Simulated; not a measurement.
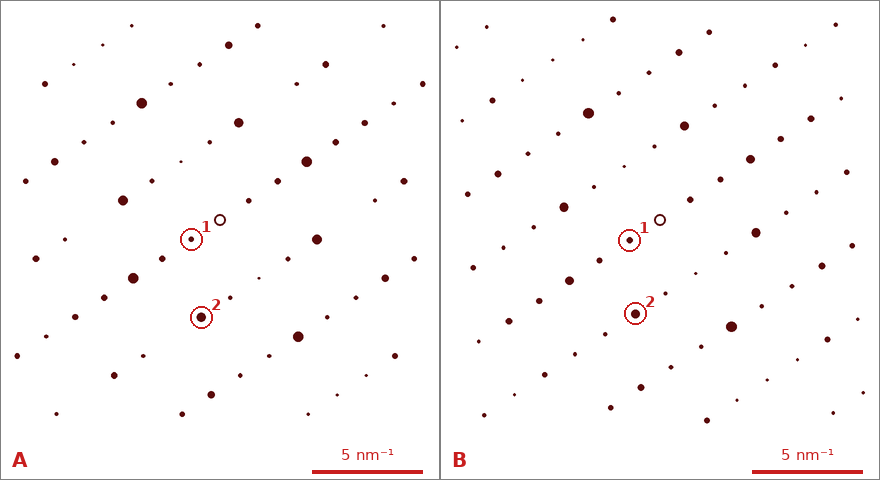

Kinematic electron diffraction patterns (300 kV, B = 0.5 Å², same scale) along [010] of the run's own cell, for the start and the end of one relaxation of Ti6Si2Ru with the program, DFT, PAW plane waves, r2scan. k mesh 6×6×10. The start is a generated model structure, and the relaxation ends in the nearest stationary point of its symmetry, not necessarily the ground state. Spot 1 is -1 0 0 and spot 2 is -2 0 1 in both.

Start structure:

```yaml
crystal:
  lattice:
    - [3.46849, 6.00761, 0.00000]
    - [-3.46849, 6.00761, 0.00000]
    - [0.00000, 0.00000, 3.40420]
  atoms:
    - { symbol: Si, position: [0.33330, 0.33340, 0.50000] }
    - { symbol: Si, position: [0.66670, 0.66660, 0.50000] }
    - { symbol: Ti, position: [0.59960, 0.40040, 0.00000] }
    - { symbol: Ti, position: [0.40040, 0.00000, 0.00000] }
    - { symbol: Ti, position: [0.00000, 0.59960, 0.00000] }
    - { symbol: Ti, position: [0.24180, 0.75820, 0.50000] }
    - { symbol: Ti, position: [0.75820, 0.00000, 0.50000] }
    - { symbol: Ti, position: [0.00000, 0.24180, 0.50000] }
    - { symbol: Ru, position: [0.00000, 0.00000, 0.00000] }
```

**Which pattern belongs to the start structure, and which to the relaxed one?**

B is the start: its cell gives d(1) = 6.008 Å, d(2) = 2.252 Å and an angle of 41.4°. A is the relaxed structure, with d(1) = 6.266 Å (+4.3 %), d(2) = 2.208 Å (-2.0 %) and 45.2°.

**Name reflections whose intensity changes strongly on relaxation.**

3 0 1 fades out of sight; 1 0 0 goes from 11 to 5.2 % of the strongest spot; 3 0 0 goes from 50 to 90 % of the strongest spot.

**What did the relaxation do to the structure and the energy?**

The volume changed by -0.5 % to 15.68 Å³ an atom; with the mean shift removed, the atoms moved by up to 0.19 Å relative to the cell; the space group stayed P-62m (No. 189); the free energy fell by 100 meV an atom. Relaxed cell: a = 7.236 Å, b = 7.236 Å, c = 3.112 Å, α = 90.00°, β = 90.00°, γ = 60.00°.

Timing: the run behind this (9 atoms in its input) took 18 min (wall time) on 2 threads (processor not recorded). The command was `dft run input.yaml --threads 2 --pin off --max-ram 2560MiB --backend cpu --events-out ev --progress --plain --runs-dir out`. The program was a development build.
